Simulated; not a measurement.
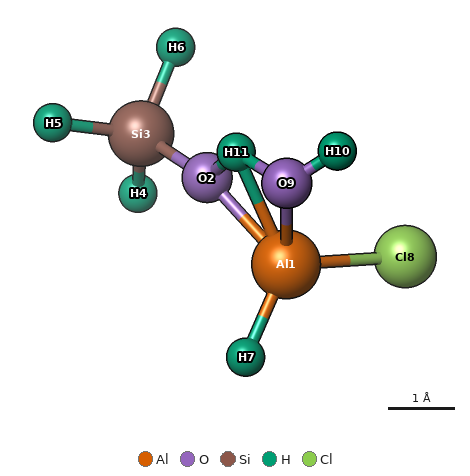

The input geometry (ball-and-stick view, seen at a tilt; atoms are numbered from 1 in the order of the input). Sticks mark near contacts.

# AlSiH6ClO2: molecular dynamics (part 1 of 4)

The run: molecular dynamics of AlSiH6ClO2. Method and program: RHF/6-31G*.

It belongs to a series of runs on one base structure; here: dynamics from the highest image of the converged band. Figures and captions count atoms from 1; the log counts them from 0 in places.

**The input**
```yaml
crystal:
  periodic: [false, false, false]
  atoms:
    - { symbol: Al, position_ang: [-0.188353, 0.347919, 0.028677] }
    - { symbol: O, position_ang: [-0.710188, 0.241829, 1.810537] }
    - { symbol: Si, position_ang: [-1.386461, -0.608707, 3.068527] }
    - { symbol: H, position_ang: [-1.646031, -1.979089, 2.606541] }
    - { symbol: H, position_ang: [-0.452765, -0.622481, 4.204878] }
    - { symbol: H, position_ang: [-2.641109, 0.043051, 3.475041] }
    - { symbol: H, position_ang: [1.079109, -0.484587, -0.361249] }
    - { symbol: Cl, position_ang: [-1.875836, 0.304756, -1.276043] }
    - { symbol: O, position_ang: [0.052944, 2.04234, 0.709661] }
    - { symbol: H, position_ang: [-0.403407, 2.809726, 0.390214] }
    - { symbol: H, position_ang: [-0.434506, 1.379446, 1.649115] }
basis:
  gaussian: { orbitals: "6-31G*" }
hamiltonian:
  xc: hf
md:
  timestep: 0.5
  n_steps: 200
  ensemble: nve
  temperature: 300.0
  initial_velocities: maxwell_boltzmann
  seed: 4841
```

Run on 2 threads of Arm Neoverse V1, 24 GiB of memory available, shared host.

Command:
```bash
dft run input.yaml --threads 2 --pin off --max-ram 3072MiB --backend cpu --events-out ev --progress --plain --runs-dir out
```

**The program's output**
```
Engine: dft, aarch64-unknown-linux-gnu
Functional definition: HF
  exchange = exact_x
  correlation = 0
1009 factors; integrals over basis functions are off by at most 6.5e-4 eV
mean field evaluation 1: about -31117.5402 eV, gradient 4.1e1 eV
mean field evaluation 2: about -31117.6095 eV, gradient 4.1e1 eV
mean field evaluation 4: about -31121.0767 eV, gradient 3.0e0 eV
mean field evaluation 8: about -31121.1117 eV, gradient 2.1e-1 eV
mean field -31121.11184839 eV, -1143.6797657810 hartree, gradient 5.6e-5 eV, S^2 0.000000; 0 other end points of the search recorded, 0 dependent functions left out
the calculation of the forces begins
reference -31121.11184839 eV, -1143.6797657810 hartree; 33, 33 occupied and 66, 66 virtual orbitals, 1009 factors
md step     0: t =     0.00 fs  T =   300.0 K  F+E_penalty+E_count = -31121.11184839 eV  E_kin = 0.349002 eV  conserved = -31120.76284639 eV  (34 SCF iters)
these checks for a lower state are left out or cut short: starts, cluster_reference, orbital_swaps, neighbouring_geometries, increment
1009 factors; integrals over basis functions are off by at most 6.5e-4 eV
mean field evaluation 16: about -31121.0974 eV, gradient 2.2e-4 eV
mean field -31121.09740094 eV, -1143.6792348470 hartree, gradient 2.0e-5 eV, S^2 0.000000; 0 other end points of the search recorded, 0 dependent functions left out
the calculation of the forces begins
reference -31121.09740094 eV, -1143.6792348470 hartree; 33, 33 occupied and 66, 66 virtual orbitals, 1009 factors
md step     1: t =     0.50 fs  T =   287.8 K  F+E_penalty+E_count = -31121.09740094 eV  E_kin = 0.334836 eV  conserved = -31120.76256448 eV  (33 SCF iters)
[... from here on the SCF iterations and repeated set-up lines of each step are left out, up to the last step ...]
md step     2: t =     1.00 fs  T =   255.9 K  F+E_penalty+E_count = -31121.05933429 eV  E_kin = 0.297741 eV  conserved = -31120.76159299 eV  (34 SCF iters)
md step     3: t =     1.50 fs  T =   217.0 K  F+E_penalty+E_count = -31121.01285549 eV  E_kin = 0.252390 eV  conserved = -31120.76046521 eV  (34 SCF iters)
md step     4: t =     2.00 fs  T =   185.0 K  F+E_penalty+E_count = -31120.97519187 eV  E_kin = 0.215256 eV  conserved = -31120.75993550 eV  (26 SCF iters)
md step     5: t =     2.50 fs  T =   167.0 K  F+E_penalty+E_count = -31120.95452425 eV  E_kin = 0.194272 eV  conserved = -31120.76025217 eV  (25 SCF iters)
md step     6: t =     3.00 fs  T =   159.4 K  F+E_penalty+E_count = -31120.94634312 eV  E_kin = 0.185423 eV  conserved = -31120.76092015 eV  (34 SCF iters)
md step     7: t =     3.50 fs  T =   154.0 K  F+E_penalty+E_count = -31120.94049592 eV  E_kin = 0.179203 eV  conserved = -31120.76129267 eV  (34 SCF iters)
md step     8: t =     4.00 fs  T =   145.8 K  F+E_penalty+E_count = -31120.93079472 eV  E_kin = 0.169640 eV  conserved = -31120.76115470 eV  (34 SCF iters)
md step     9: t =     4.50 fs  T =   135.8 K  F+E_penalty+E_count = -31120.91867645 eV  E_kin = 0.157963 eV  conserved = -31120.76071352 eV  (34 SCF iters)
md step    10: t =     5.00 fs  T =   129.1 K  F+E_penalty+E_count = -31120.91047351 eV  E_kin = 0.150183 eV  conserved = -31120.76029090 eV  (26 SCF iters)
md step    11: t =     5.50 fs  T =   131.0 K  F+E_penalty+E_count = -31120.91255706 eV  E_kin = 0.152442 eV  conserved = -31120.76011488 eV  (26 SCF iters)
md step    12: t =     6.00 fs  T =   143.9 K  F+E_penalty+E_count = -31120.92763169 eV  E_kin = 0.167351 eV  conserved = -31120.76028053 eV  (26 SCF iters)
md step    13: t =     6.50 fs  T =   165.3 K  F+E_penalty+E_count = -31120.95307822 eV  E_kin = 0.192302 eV  conserved = -31120.76077620 eV  (25 SCF iters)
md step    14: t =     7.00 fs  T =   188.8 K  F+E_penalty+E_count = -31120.98111715 eV  E_kin = 0.219623 eV  conserved = -31120.76149427 eV  (26 SCF iters)
md step    15: t =     7.50 fs  T =   204.9 K  F+E_penalty+E_count = -31121.00063290 eV  E_kin = 0.238418 eV  conserved = -31120.76221511 eV  (34 SCF iters)
md step    16: t =     8.00 fs  T =   204.8 K  F+E_penalty+E_count = -31121.00082042 eV  E_kin = 0.238217 eV  conserved = -31120.76260356 eV  (33 SCF iters)
md step    17: t =     8.50 fs  T =   184.1 K  F+E_penalty+E_count = -31120.97646690 eV  E_kin = 0.214147 eV  conserved = -31120.76231986 eV  (33 SCF iters)
md step    18: t =     9.00 fs  T =   147.5 K  F+E_penalty+E_count = -31120.93291024 eV  E_kin = 0.171605 eV  conserved = -31120.76130536 eV  (33 SCF iters)
md step    19: t =     9.50 fs  T =   108.6 K  F+E_penalty+E_count = -31120.88636887 eV  E_kin = 0.126319 eV  conserved = -31120.76004969 eV  (34 SCF iters)
md step    20: t =    10.00 fs  T =    83.3 K  F+E_penalty+E_count = -31120.85621609 eV  E_kin = 0.096851 eV  conserved = -31120.75936527 eV  (25 SCF iters)
md step    21: t =    10.50 fs  T =    80.2 K  F+E_penalty+E_count = -31120.85298145 eV  E_kin = 0.093333 eV  conserved = -31120.75964832 eV  (26 SCF iters)
md step    22: t =    11.00 fs  T =    96.3 K  F+E_penalty+E_count = -31120.87257647 eV  E_kin = 0.112078 eV  conserved = -31120.76049885 eV  (35 SCF iters)
md step    23: t =    11.50 fs  T =   121.0 K  F+E_penalty+E_count = -31120.90199801 eV  E_kin = 0.140783 eV  conserved = -31120.76121490 eV  (34 SCF iters)
md step    24: t =    12.00 fs  T =   144.7 K  F+E_penalty+E_count = -31120.92973000 eV  E_kin = 0.168294 eV  conserved = -31120.76143595 eV  (34 SCF iters)
md step    25: t =    12.50 fs  T =   163.6 K  F+E_penalty+E_count = -31120.95157371 eV  E_kin = 0.190335 eV  conserved = -31120.76123829 eV  (34 SCF iters)
md step    26: t =    13.00 fs  T =   179.7 K  F+E_penalty+E_count = -31120.96995211 eV  E_kin = 0.209075 eV  conserved = -31120.76087746 eV  (33 SCF iters)
md step    27: t =    13.50 fs  T =   197.3 K  F+E_penalty+E_count = -31120.99012528 eV  E_kin = 0.229540 eV  conserved = -31120.76058533 eV  (34 SCF iters)
md step    28: t =    14.00 fs  T =   220.0 K  F+E_penalty+E_count = -31121.01648913 eV  E_kin = 0.255977 eV  conserved = -31120.76051239 eV  (33 SCF iters)
md step    29: t =    14.50 fs  T =   248.7 K  F+E_penalty+E_count = -31121.05009043 eV  E_kin = 0.289356 eV  conserved = -31120.76073485 eV  (32 SCF iters)
md step    30: t =    15.00 fs  T =   280.4 K  F+E_penalty+E_count = -31121.08744623 eV  E_kin = 0.326203 eV  conserved = -31120.76124338 eV  (34 SCF iters)
md step    31: t =    15.50 fs  T =   308.6 K  F+E_penalty+E_count = -31121.12085858 eV  E_kin = 0.358958 eV  conserved = -31120.76190070 eV  (33 SCF iters)
md step    32: t =    16.00 fs  T =   325.3 K  F+E_penalty+E_count = -31121.14080049 eV  E_kin = 0.378396 eV  conserved = -31120.76240487 eV  (33 SCF iters)
md step    33: t =    16.50 fs  T =   325.2 K  F+E_penalty+E_count = -31121.14071016 eV  E_kin = 0.378347 eV  conserved = -31120.76236278 eV  (33 SCF iters)
md step    34: t =    17.00 fs  T =   310.5 K  F+E_penalty+E_count = -31121.12274945 eV  E_kin = 0.361173 eV  conserved = -31120.76157692 eV  (33 SCF iters)
md step    35: t =    17.50 fs  T =   292.0 K  F+E_penalty+E_count = -31121.10013007 eV  E_kin = 0.339729 eV  conserved = -31120.76040097 eV  (34 SCF iters)
md step    36: t =    18.00 fs  T =   285.0 K  F+E_penalty+E_count = -31121.09125201 eV  E_kin = 0.331598 eV  conserved = -31120.75965352 eV  (34 SCF iters)
md step    37: t =    18.50 fs  T =   298.8 K  F+E_penalty+E_count = -31121.10753385 eV  E_kin = 0.347634 eV  conserved = -31120.75990030 eV  (33 SCF iters)
md step    38: t =    19.00 fs  T =   330.4 K  F+E_penalty+E_count = -31121.14525054 eV  E_kin = 0.384348 eV  conserved = -31120.76090265 eV  (33 SCF iters)
md step    39: t =    19.50 fs  T =   367.1 K  F+E_penalty+E_count = -31121.18902104 eV  E_kin = 0.427078 eV  conserved = -31120.76194351 eV  (34 SCF iters)
md step    40: t =    20.00 fs  T =   395.4 K  F+E_penalty+E_count = -31121.22250833 eV  E_kin = 0.460020 eV  conserved = -31120.76248861 eV  (34 SCF iters)
md step    41: t =    20.50 fs  T =   407.8 K  F+E_penalty+E_count = -31121.23680978 eV  E_kin = 0.474373 eV  conserved = -31120.76243657 eV  (34 SCF iters)
md step    42: t =    21.00 fs  T =   404.4 K  F+E_penalty+E_count = -31121.23240181 eV  E_kin = 0.470423 eV  conserved = -31120.76197859 eV  (34 SCF iters)
md step    43: t =    21.50 fs  T =   391.1 K  F+E_penalty+E_count = -31121.21636438 eV  E_kin = 0.454974 eV  conserved = -31120.76139045 eV  (36 SCF iters)
md step    44: t =    22.00 fs  T =   375.7 K  F+E_penalty+E_count = -31121.19803203 eV  E_kin = 0.437123 eV  conserved = -31120.76090858 eV  (34 SCF iters)
md step    45: t =    22.50 fs  T =   364.9 K  F+E_penalty+E_count = -31121.18513827 eV  E_kin = 0.424452 eV  conserved = -31120.76068621 eV  (34 SCF iters)
md step    46: t =    23.00 fs  T =   361.4 K  F+E_penalty+E_count = -31121.18127504 eV  E_kin = 0.420487 eV  conserved = -31120.76078819 eV  (34 SCF iters)
md step    47: t =    23.50 fs  T =   364.3 K  F+E_penalty+E_count = -31121.18491375 eV  E_kin = 0.423748 eV  conserved = -31120.76116526 eV  (34 SCF iters)
md step    48: t =    24.00 fs  T =   368.6 K  F+E_penalty+E_count = -31121.19036989 eV  E_kin = 0.428753 eV  conserved = -31120.76161657 eV  (33 SCF iters)
md step    49: t =    24.50 fs  T =   369.0 K  F+E_penalty+E_count = -31121.19113410 eV  E_kin = 0.429315 eV  conserved = -31120.76181870 eV  (34 SCF iters)
md step    50: t =    25.00 fs  T =   363.9 K  F+E_penalty+E_count = -31121.18483025 eV  E_kin = 0.423299 eV  conserved = -31120.76153081 eV  (34 SCF iters)
md step    51: t =    25.50 fs  T =   357.3 K  F+E_penalty+E_count = -31121.17653039 eV  E_kin = 0.415632 eV  conserved = -31120.76089832 eV  (34 SCF iters)
md step    52: t =    26.00 fs  T =   357.4 K  F+E_penalty+E_count = -31121.17624908 eV  E_kin = 0.415812 eV  conserved = -31120.76043718 eV  (33 SCF iters)
md step    53: t =    26.50 fs  T =   370.2 K  F+E_penalty+E_count = -31121.19122929 eV  E_kin = 0.430693 eV  conserved = -31120.76053659 eV  (33 SCF iters)
md step    54: t =    27.00 fs  T =   394.6 K  F+E_penalty+E_count = -31121.22011125 eV  E_kin = 0.459013 eV  conserved = -31120.76109789 eV  (33 SCF iters)
md step    55: t =    27.50 fs  T =   423.2 K  F+E_penalty+E_count = -31121.25408895 eV  E_kin = 0.492320 eV  conserved = -31120.76176905 eV  (33 SCF iters)
md step    56: t =    28.00 fs  T =   447.0 K  F+E_penalty+E_count = -31121.28221283 eV  E_kin = 0.519963 eV  conserved = -31120.76224986 eV  (33 SCF iters)
md step    57: t =    28.50 fs  T =   459.0 K  F+E_penalty+E_count = -31121.29636152 eV  E_kin = 0.534016 eV  conserved = -31120.76234534 eV  (33 SCF iters)
md step    58: t =    29.00 fs  T =   457.7 K  F+E_penalty+E_count = -31121.29449233 eV  E_kin = 0.532485 eV  conserved = -31120.76200782 eV  (34 SCF iters)
md step    59: t =    29.50 fs  T =   447.0 K  F+E_penalty+E_count = -31121.28137906 eV  E_kin = 0.519981 eV  conserved = -31120.76139824 eV  (34 SCF iters)
md step    60: t =    30.00 fs  T =   434.4 K  F+E_penalty+E_count = -31121.26613369 eV  E_kin = 0.505322 eV  conserved = -31120.76081151 eV  (34 SCF iters)
md step    61: t =    30.50 fs  T =   427.3 K  F+E_penalty+E_count = -31121.25766840 eV  E_kin = 0.497151 eV  conserved = -31120.76051779 eV  (34 SCF iters)
md step    62: t =    31.00 fs  T =   429.7 K  F+E_penalty+E_count = -31121.26048699 eV  E_kin = 0.499842 eV  conserved = -31120.76064486 eV  (34 SCF iters)
md step    63: t =    31.50 fs  T =   439.8 K  F+E_penalty+E_count = -31121.27271115 eV  E_kin = 0.511589 eV  conserved = -31120.76112203 eV  (34 SCF iters)
md step    64: t =    32.00 fs  T =   451.8 K  F+E_penalty+E_count = -31121.28724987 eV  E_kin = 0.525569 eV  conserved = -31120.76168066 eV  (33 SCF iters)
md step    65: t =    32.50 fs  T =   459.1 K  F+E_penalty+E_count = -31121.29601926 eV  E_kin = 0.534071 eV  conserved = -31120.76194821 eV  (36 SCF iters)
md step    66: t =    33.00 fs  T =   458.8 K  F+E_penalty+E_count = -31121.29549863 eV  E_kin = 0.533786 eV  conserved = -31120.76171300 eV  (33 SCF iters)
md step    67: t =    33.50 fs  T =   454.2 K  F+E_penalty+E_count = -31121.28957431 eV  E_kin = 0.528356 eV  conserved = -31120.76121872 eV  (33 SCF iters)
md step    68: t =    34.00 fs  T =   451.0 K  F+E_penalty+E_count = -31121.28568008 eV  E_kin = 0.524630 eV  conserved = -31120.76105034 eV  (32 SCF iters)
md step    69: t =    34.50 fs  T =   451.2 K  F+E_penalty+E_count = -31121.28639118 eV  E_kin = 0.524923 eV  conserved = -31120.76146846 eV  (33 SCF iters)
md step    70: t =    35.00 fs  T =   450.3 K  F+E_penalty+E_count = -31121.28585730 eV  E_kin = 0.523846 eV  conserved = -31120.76201171 eV  (32 SCF iters)
md step    71: t =    35.50 fs  T =   442.1 K  F+E_penalty+E_count = -31121.27630866 eV  E_kin = 0.514256 eV  conserved = -31120.76205250 eV  (33 SCF iters)
md step    72: t =    36.00 fs  T =   425.9 K  F+E_penalty+E_count = -31121.25702526 eV  E_kin = 0.495498 eV  conserved = -31120.76152737 eV  (33 SCF iters)
md step    73: t =    36.50 fs  T =   408.0 K  F+E_penalty+E_count = -31121.23557352 eV  E_kin = 0.474695 eV  conserved = -31120.76087874 eV  (34 SCF iters)
md step    74: t =    37.00 fs  T =   396.4 K  F+E_penalty+E_count = -31121.22168901 eV  E_kin = 0.461203 eV  conserved = -31120.76048638 eV  (34 SCF iters)
md step    75: t =    37.50 fs  T =   396.4 K  F+E_penalty+E_count = -31121.22157504 eV  E_kin = 0.461180 eV  conserved = -31120.76039553 eV  (34 SCF iters)
md step    76: t =    38.00 fs  T =   409.4 K  F+E_penalty+E_count = -31121.23677415 eV  E_kin = 0.476272 eV  conserved = -31120.76050241 eV  (34 SCF iters)
md step    77: t =    38.50 fs  T =   433.8 K  F+E_penalty+E_count = -31121.26542843 eV  E_kin = 0.504654 eV  conserved = -31120.76077415 eV  (34 SCF iters)
md step    78: t =    39.00 fs  T =   465.6 K  F+E_penalty+E_count = -31121.30288080 eV  E_kin = 0.541646 eV  conserved = -31120.76123458 eV  (34 SCF iters)
md step    79: t =    39.50 fs  T =   498.4 K  F+E_penalty+E_count = -31121.34163467 eV  E_kin = 0.579816 eV  conserved = -31120.76181845 eV  (33 SCF iters)
md step    80: t =    40.00 fs  T =   524.7 K  F+E_penalty+E_count = -31121.37265045 eV  E_kin = 0.610368 eV  conserved = -31120.76228242 eV  (32 SCF iters)
md step    81: t =    40.50 fs  T =   538.9 K  F+E_penalty+E_count = -31121.38916865 eV  E_kin = 0.626878 eV  conserved = -31120.76229077 eV  (32 SCF iters)
md step    82: t =    41.00 fs  T =   541.4 K  F+E_penalty+E_count = -31121.39157369 eV  E_kin = 0.629860 eV  conserved = -31120.76171332 eV  (32 SCF iters)
md step    83: t =    41.50 fs  T =   539.7 K  F+E_penalty+E_count = -31121.38882781 eV  E_kin = 0.627890 eV  conserved = -31120.76093822 eV  (33 SCF iters)
md step    84: t =    42.00 fs  T =   542.9 K  F+E_penalty+E_count = -31121.39231556 eV  E_kin = 0.631605 eV  conserved = -31120.76071009 eV  (32 SCF iters)
md step    85: t =    42.50 fs  T =   553.3 K  F+E_penalty+E_count = -31121.40502273 eV  E_kin = 0.643655 eV  conserved = -31120.76136782 eV  (32 SCF iters)
md step    86: t =    43.00 fs  T =   562.6 K  F+E_penalty+E_count = -31121.41688217 eV  E_kin = 0.654515 eV  conserved = -31120.76236709 eV  (32 SCF iters)
md step    87: t =    43.50 fs  T =   558.7 K  F+E_penalty+E_count = -31121.41275608 eV  E_kin = 0.649953 eV  conserved = -31120.76280281 eV  (34 SCF iters)
md step    88: t =    44.00 fs  T =   535.9 K  F+E_penalty+E_count = -31121.38572362 eV  E_kin = 0.623459 eV  conserved = -31120.76226474 eV  (32 SCF iters)
md step    89: t =    44.50 fs  T =   500.5 K  F+E_penalty+E_count = -31121.34340024 eV  E_kin = 0.582299 eV  conserved = -31120.76110130 eV  (32 SCF iters)
md step    90: t =    45.00 fs  T =   466.7 K  F+E_penalty+E_count = -31121.30300861 eV  E_kin = 0.542949 eV  conserved = -31120.76005922 eV  (34 SCF iters)
md step    91: t =    45.50 fs  T =   447.5 K  F+E_penalty+E_count = -31121.28030045 eV  E_kin = 0.520592 eV  conserved = -31120.75970843 eV  (34 SCF iters)
md step    92: t =    46.00 fs  T =   447.6 K  F+E_penalty+E_count = -31121.28085644 eV  E_kin = 0.520757 eV  conserved = -31120.76009907 eV  (35 SCF iters)
md step    93: t =    46.50 fs  T =   462.5 K  F+E_penalty+E_count = -31121.29891567 eV  E_kin = 0.538017 eV  conserved = -31120.76089837 eV  (34 SCF iters)
md step    94: t =    47.00 fs  T =   481.7 K  F+E_penalty+E_count = -31121.32210019 eV  E_kin = 0.560358 eV  conserved = -31120.76174268 eV  (34 SCF iters)
md step    95: t =    47.50 fs  T =   494.0 K  F+E_penalty+E_count = -31121.33709802 eV  E_kin = 0.574703 eV  conserved = -31120.76239522 eV  (33 SCF iters)
md step    96: t =    48.00 fs  T =   491.0 K  F+E_penalty+E_count = -31121.33380357 eV  E_kin = 0.571145 eV  conserved = -31120.76265895 eV  (32 SCF iters)
md step    97: t =    48.50 fs  T =   469.7 K  F+E_penalty+E_count = -31121.30870325 eV  E_kin = 0.546371 eV  conserved = -31120.76233266 eV  (33 SCF iters)
md step    98: t =    49.00 fs  T =   435.2 K  F+E_penalty+E_count = -31121.26775170 eV  E_kin = 0.506332 eV  conserved = -31120.76141976 eV  (33 SCF iters)
md step    99: t =    49.50 fs  T =   399.9 K  F+E_penalty+E_count = -31121.22566971 eV  E_kin = 0.465268 eV  conserved = -31120.76040137 eV  (33 SCF iters)
md step   100: t =    50.00 fs  T =   376.7 K  F+E_penalty+E_count = -31121.19827243 eV  E_kin = 0.438242 eV  conserved = -31120.76003065 eV  (26 SCF iters)
md step   101: t =    50.50 fs  T =   370.3 K  F+E_penalty+E_count = -31121.19138725 eV  E_kin = 0.430798 eV  conserved = -31120.76058973 eV  (26 SCF iters)
md step   102: t =    51.00 fs  T =   374.2 K  F+E_penalty+E_count = -31121.19688286 eV  E_kin = 0.435355 eV  conserved = -31120.76152761 eV  (32 SCF iters)
md step   103: t =    51.50 fs  T =   377.1 K  F+E_penalty+E_count = -31121.20069933 eV  E_kin = 0.438670 eV  conserved = -31120.76202932 eV  (33 SCF iters)
md step   104: t =    52.00 fs  T =   372.4 K  F+E_penalty+E_count = -31121.19497772 eV  E_kin = 0.433245 eV  conserved = -31120.76173302 eV  (33 SCF iters)
md step   105: t =    52.50 fs  T =   363.5 K  F+E_penalty+E_count = -31121.18381363 eV  E_kin = 0.422930 eV  conserved = -31120.76088391 eV  (33 SCF iters)
md step   106: t =    53.00 fs  T =   360.8 K  F+E_penalty+E_count = -31121.17976950 eV  E_kin = 0.419684 eV  conserved = -31120.76008600 eV  (34 SCF iters)
```

Timing: the run behind this (11 atoms in its input) took 4.9 min of wall time on 2 threads of Arm Neoverse V1. The machine was shared, so the time is rough. The program was a development build.
